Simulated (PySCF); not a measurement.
Spin–spin coupling calculation, with input and output: C3H9ClOSi2

- system: C3H9ClOSi2
- method: wB97X-D/def2-SVP indirect spin-spin coupling, non-relativistic, IEF-PCM cyclohexane (PySCF 2.14.0)

The geometry comes from this level: GFN2-xTB. It belongs to a series of runs on one base structure; here: solvent cyclohexane; wB97X-D/def2-SVP; conv 1e-11.

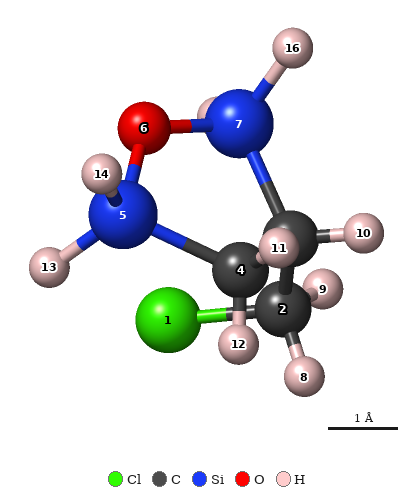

The input geometry (ball-and-stick view, seen at a tilt; atoms are numbered from 1 in the order of the input). Bond lengths as drawn: C–C 1.52 to 1.54 Å, C–Cl 1.78 Å, C–H 1.09 to 1.10 Å, C–Si 1.91 to 1.93 Å, H–Si 1.45 to 1.46 Å and O–Si 1.63 to 1.65 Å.

## The input
```
{"job": {"kind": "j", "xc": "wB97X-D", "basis": "def2-SVP", "solvent": "cyclohexane", "scf": {"conv": 1e-11}}, "charge": 0, "multiplicity": 1}
Cl    -0.739901    -0.852669     2.093853
C     -1.595690    -0.791779     0.533627
C     -0.773933    -0.056685    -0.509309
C      0.516470    -0.827387    -0.849573
Si     1.968243    -0.081696     0.144702
O      1.312746     1.397665     0.446299
Si    -0.248489     1.694569     0.094991
H     -1.788305    -1.828544     0.248507
H     -2.542868    -0.283595     0.718510
H     -1.411555    -0.004979    -1.398502
H      0.726700    -0.707295    -1.914404
H      0.376527    -1.896601    -0.686109
H      2.252636    -0.718751     1.421896
H      3.148320     0.179193    -0.672562
H     -0.916689     2.124734     1.312894
H     -0.291811     2.662765    -0.996230
```

The first line tells a small driver script what to run in PySCF; the rest is the geometry in Å.

Hardware: 1 CPU thread, shared host.

Command:
```bash
OMP_NUM_THREADS=1 python <driver script> task.json out
```

## Log
```
final grid: 128784 points
cycle   1  E = -1233.5443442241  dE =  9.761e-01  |g| = 7.882e-01  |ddm| = 3.941e+00
cycle   2  E = -1233.5003836878  dE =  4.396e-02  |g| = 9.619e-01  |ddm| = 1.467e+00
cycle   3  E = -1233.6748984667  dE = -1.745e-01  |g| = 6.325e-02  |ddm| = 8.083e-01
cycle   4  E = -1233.6757219221  dE = -8.235e-04  |g| = 3.208e-02  |ddm| = 1.079e-01
cycle   5  E = -1233.6759835857  dE = -2.617e-04  |g| = 5.620e-03  |ddm| = 3.811e-02
cycle   6  E = -1233.6759927339  dE = -9.148e-06  |g| = 1.058e-03  |ddm| = 1.004e-02
cycle   7  E = -1233.6759932692  dE = -5.353e-07  |g| = 2.424e-04  |ddm| = 3.702e-03
cycle   8  E = -1233.6759932961  dE = -2.685e-08  |g| = 8.736e-05  |ddm| = 8.748e-04
cycle   9  E = -1233.6759932985  dE = -2.469e-09  |g| = 3.481e-05  |ddm| = 1.956e-04
cycle  10  E = -1233.6759932989  dE = -3.918e-10  |g| = 5.967e-06  |ddm| = 6.741e-05
cycle  11  E = -1233.6759932989  dE = -8.185e-12  |g| = 1.793e-06  |ddm| = 1.518e-05
converged SCF energy = -1233.6759932989

Indirect spin-spin couplings (Hz)
  i      j    bonds     total        FC       PSO       DSO        SD
  1 C    2 C    1     77.851    78.353    -0.804     0.303         -
  1 C    3 C    2     -3.477    -3.366    -0.184     0.072         -
  1 C    4 Si   3     -0.011    -0.013    -0.007     0.004     0.006
  1 C    5 O    3      0.150     0.157    -0.019     0.012         -
  1 C    6 Si   2      3.572     3.492     0.047    -0.040     0.073
  1 C    7 H    1    185.742   184.807    -0.138     1.073         -
  1 C    8 H    1    179.566   178.565    -0.069     1.070         -
  1 C    9 H    2     -2.105    -2.410     0.164     0.141         -
  1 C   10 H    3      9.086     9.139     0.195    -0.248         -
  1 C   11 H    3      8.882     8.721    -0.197     0.358         -
  1 C   13 H    4     -0.176     0.011     0.139    -0.326         -
  1 C   14 H    3      3.167     3.052    -0.073     0.189         -
  1 C   15 H    3      3.394     3.571     0.101    -0.278         -
  2 C    3 C    1     68.546    68.466    -0.222     0.302         -
  2 C    4 Si   2      0.890     0.577     0.284    -0.039     0.067
  2 C    5 O    2     -2.701    -2.859     0.182    -0.024         -
  2 C    6 Si   1    -55.544   -55.363     1.205    -0.155    -1.231
  2 C    7 H    2     -4.617    -4.747     0.072     0.058         -
  2 C    8 H    2     -2.597    -2.729     0.043     0.089         -
  2 C    9 H    1    152.379   150.267     0.876     1.236         -
  2 C   10 H    2     -5.314    -5.574     0.127     0.133         -
  2 C   11 H    2     -6.182    -6.507     0.214     0.111         -
  2 C   12 H    3     -0.190    -0.107     0.047    -0.130         -
  2 C   13 H    3      1.255     1.437     0.100    -0.283         -
  2 C   14 H    2      6.654     6.823    -0.079    -0.090         -
  2 C   15 H    2     10.698    10.884    -0.136    -0.050         -
  3 C    4 Si   1    -57.924   -58.051     1.396    -0.133    -1.135
  3 C    5 O    2     -2.780    -3.039     0.279    -0.019         -
  3 C    6 Si   2     -1.831    -2.070     0.213    -0.033     0.059
  3 C    7 H    3      4.115     3.923    -0.014     0.206         -
  3 C    8 H    3      9.722     9.792     0.260    -0.330         -
  3 C    9 H    2     -5.833    -6.050     0.154     0.063         -
  3 C   10 H    1    148.792   146.655     1.097     1.040         -
  3 C   11 H    1    154.746   152.684     0.986     1.076         -
  3 C   12 H    2      8.815     9.055    -0.088    -0.153         -
  3 C   13 H    2      9.627     9.862    -0.090    -0.145         -
  3 C   14 H    3      1.041     1.246     0.132    -0.337         -
  3 C   15 H    3     -0.306    -0.262     0.074    -0.118         -
  4 Si   5 O    1     -5.845    -1.686    -4.795     0.078     0.558
  4 Si   6 Si   2      4.103     4.550    -0.457    -0.018     0.028
  4 Si   9 H    3     -7.112    -7.181    -0.179     0.228     0.020
  4 Si  10 H    2      4.393     4.256     0.242    -0.016    -0.089
  4 Si  11 H    2      2.662     2.805     0.082     0.003    -0.228
  4 Si  12 H    1   -189.881  -190.160     1.102    -0.427    -0.395
  4 Si  13 H    1   -177.098  -177.449     1.075    -0.389    -0.335
  4 Si  14 H    3     -2.944    -3.120    -0.073     0.264    -0.015
  4 Si  15 H    3     -1.200    -1.382    -0.056     0.234     0.004
  5 O    6 Si   1     -3.806     1.034    -5.397     0.079     0.477
  5 O    7 H    4     -0.280    -0.327    -0.120     0.168         -
  5 O    9 H    3     -0.794    -0.936    -0.046     0.188         -
  5 O   10 H    3      0.147     0.135    -0.056     0.068         -
  5 O   11 H    3     -1.539    -1.686    -0.054     0.201         -
  5 O   12 H    2     -8.575    -8.624    -0.010     0.059         -
  5 O   13 H    2    -10.720   -10.795     0.029     0.047         -
  5 O   14 H    2    -10.091   -10.187     0.032     0.064         -
  5 O   15 H    2    -10.295   -10.381     0.006     0.081         -
  6 Si   7 H    3     -8.119    -8.110    -0.210     0.238    -0.037
  6 Si   8 H    3     -1.702    -1.663     0.028    -0.106     0.039
  6 Si   9 H    2      3.215     3.265     0.142    -0.024    -0.168
  6 Si  10 H    3     -0.179    -0.290     0.008     0.045     0.058
  6 Si  11 H    3     -6.854    -6.915    -0.198     0.244     0.015
  6 Si  12 H    3     -1.370    -1.539    -0.058     0.224     0.004
  6 Si  13 H    3     -2.748    -2.911    -0.088     0.267    -0.017
  6 Si  14 H    1   -188.700  -188.971     1.116    -0.454    -0.391
  6 Si  15 H    1   -176.906  -177.295     1.127    -0.415    -0.323
  7 H    8 H    2     -9.893    -9.919     1.784    -1.758         -
  7 H    9 H    3      2.023     1.684     0.299     0.040         -
  7 H   10 H    4     -0.353    -0.331     0.598    -0.620         -
  7 H   11 H    4      0.793    -0.281    -1.304     2.379         -
  7 H   12 H    5     -0.217    -0.009     0.245    -0.453         -
  7 H   13 H    5     -0.561     0.060     0.529    -1.150         -
  7 H   14 H    4     -0.751    -0.293     0.806    -1.264         -
  7 H   15 H    4      0.458     1.087     0.752    -1.381         -
  8 H    9 H    3      2.262     1.785     0.118     0.360         -
  8 H   11 H    4     -0.304     0.003     0.985    -1.293         -
  8 H   12 H    5     -0.538     0.012     0.615    -1.164         -
  8 H   13 H    5     -0.258     0.491     0.685    -1.434         -
  8 H   14 H    4      0.849     0.124    -0.540     1.265         -
  8 H   15 H    4     -0.313     0.153     0.228    -0.694         -
  9 H   10 H    3      7.635     6.982    -0.330     0.983         -
  9 H   11 H    3      0.464     0.465     0.732    -0.733         -
  9 H   12 H    4     -0.465     0.277     0.859    -1.601         -
  9 H   13 H    4     -0.479     0.072     0.589    -1.139         -
  9 H   14 H    3     -0.624     0.126     0.536    -1.287         -
  9 H   15 H    3      1.541     1.299    -0.199     0.441         -
 10 H   11 H    2    -13.098   -13.365     1.739    -1.472         -
 10 H   12 H    3      2.343     3.593     0.780    -2.029         -
 10 H   13 H    3      2.517     2.279    -0.219     0.458         -
 10 H   14 H    4     -1.074    -0.082     0.753    -1.744         -
 11 H   12 H    3      1.012     0.934    -0.074     0.153         -
 11 H   13 H    3     -0.387     0.334     0.514    -1.235         -
 11 H   15 H    4     -0.826    -0.186     0.840    -1.480         -
 12 H   13 H    2     15.961    17.664     0.445    -2.148         -
 12 H   14 H    4     -0.500    -0.143     0.216    -0.572         -
 12 H   15 H    4     -0.739     0.404     0.628    -1.771         -
 13 H   14 H    4     -0.655     0.416     0.611    -1.682         -
 13 H   15 H    4     -0.464    -0.136     0.217    -0.544         -
 14 H   15 H    2     14.905    16.612     0.413    -2.121         -
```

## Results in brief

- outcome: converged
- total energy: −1233.675993 hartree
- HOMO: −9.87 eV
- LUMO: 2.57 eV
- dipole moment: 3.26 D
- wall time: 39 s
- peak memory: 0.99 GiB

## Remarks

Settings chosen away from the usual ones: solvent cyclohexane; wB97X-D/def2-SVP; conv 1e-11.

Hardware used: one thread of Arm Neoverse V2. The machine was shared with other jobs.
